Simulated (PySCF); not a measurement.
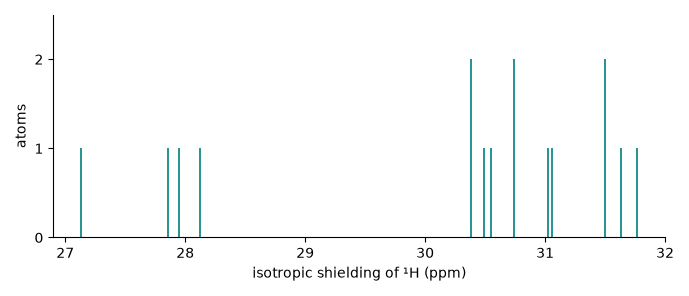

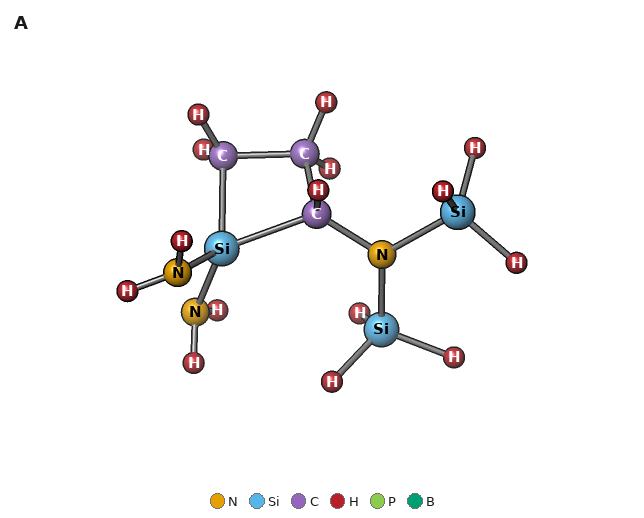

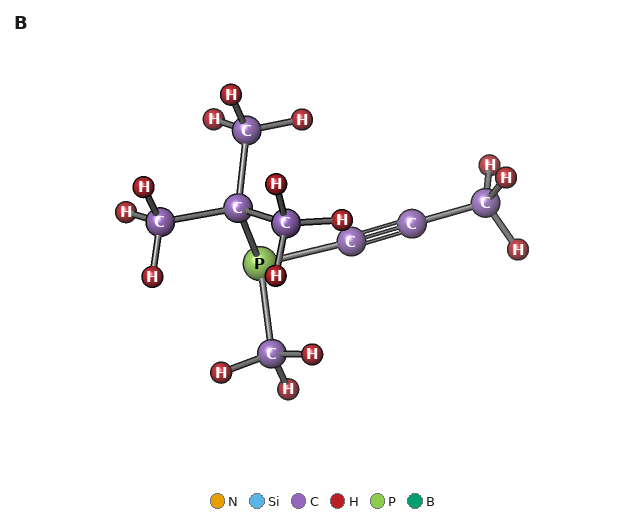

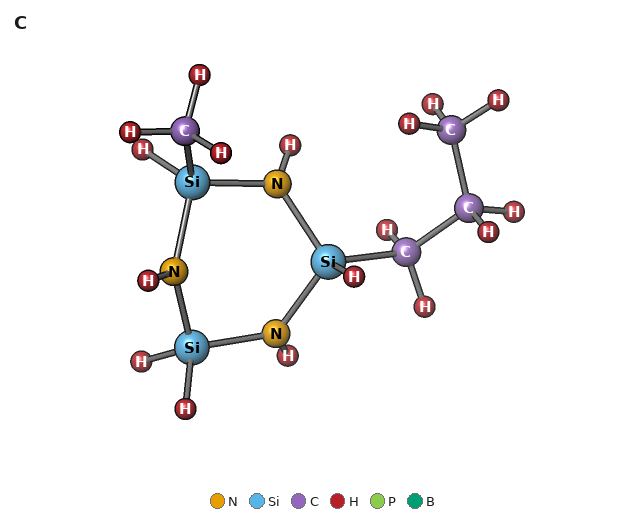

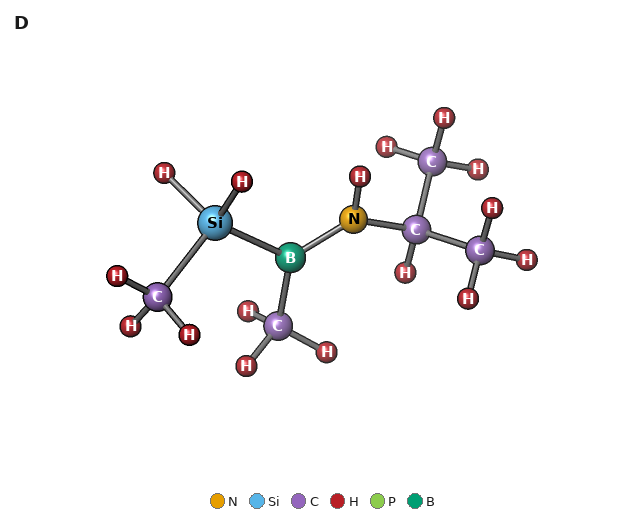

The sticks are computed shieldings of one of the molecules, for one fixed geometry (GFN2-xTB) with near-equal lines merged to their mean. Low shielding means a high chemical shift. Method: GIAO PBE0/pcSseg-1 NMR shielding, non-relativistic, gas phase (PySCF 2.14.0).

Which molecule gives this pattern?

D, `C[SiH2]B(C)NC(C)C`. Its 16 H atoms give lines at 27.13, 27.86, 27.95, 28.13, 30.38 (2 atoms), 30.49, 30.55, 30.74 (2 atoms), 31.02, 31.06, 31.50 (2 atoms), 31.63, 31.77 ppm.

The geometry is semi-empirical. Around B, P, Si such bond lengths and angles can be off by a tenth of an ångström or more and by several degrees, and values that hang on the shape move with them.

Time and hardware: 4 timed runs behind this (PBE0/pcSseg-1 NMR shielding; inputs of 24 to 27 atoms) took 77 s to 3.3 min of wall time each, on one thread of various AMD EPYC, Arm Neoverse and Intel Xeon processors. The hosts were shared with other jobs.
